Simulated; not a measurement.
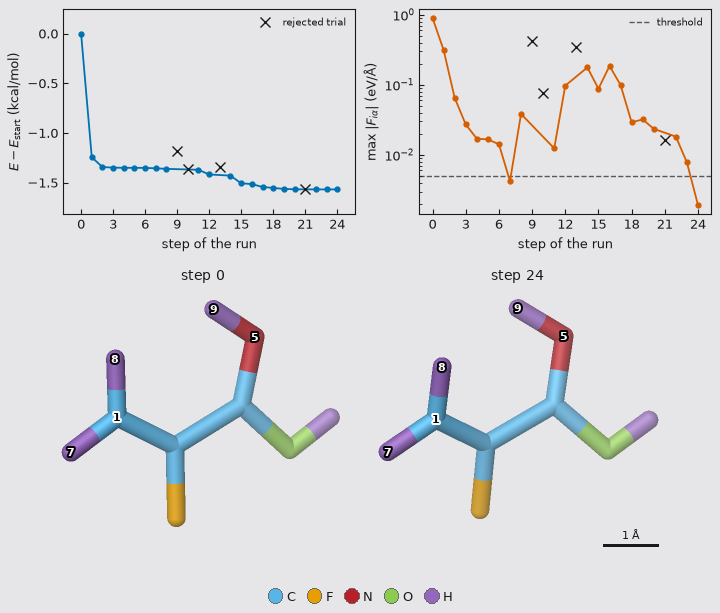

First and last geometry of a relaxation of C3H4FNO, with the history of the run. A stick model, seen at a tilt.

The start comes from PBE-D4/def2-SVP.

Level of theory: RKS PBE0-D4/def2-TZVP. (force threshold 0.005 eV/Å; at most 150 steps)

### What do the curves and the structures tell?

It converged. An H atom moves most after the best rigid fit: 0.43 Å. Largest moves by element: H 0.43 Å, F 0.42 Å, O 0.26 Å, N 0.17 Å, C 0.13 Å. Some distances before and after: C–C 1.344 → 1.322 Å, C–N 1.282 → 1.263 Å, C–H 1.098 → 1.081 Å, H–N 1.029 → 1.014 Å. Among other motions, groups turn about C–C by about 25°. The energy falls by 1.57 kcal/mol in 20 accepted moves (24 points after the start). Largest force component: 0.9 eV/Å at the start, 0.0019 eV/Å at the end. The line search rejected the trial steps at points 9, 10, 13, 21 of the run, counted from 0. The forces were under the threshold at step 7 (counted from 0), but the run went on from there.

Time and hardware: the PBE0-D4/def2-TZVP relaxation behind this (10 atoms in its input) took 61 s of wall time on 4 threads of Arm Neoverse V2. The command was `dft run in.yaml --threads 4 --pin off --events-out ev --progress --plain --max-ram 10444MiB`. The host was shared with other jobs. The program was a development build.
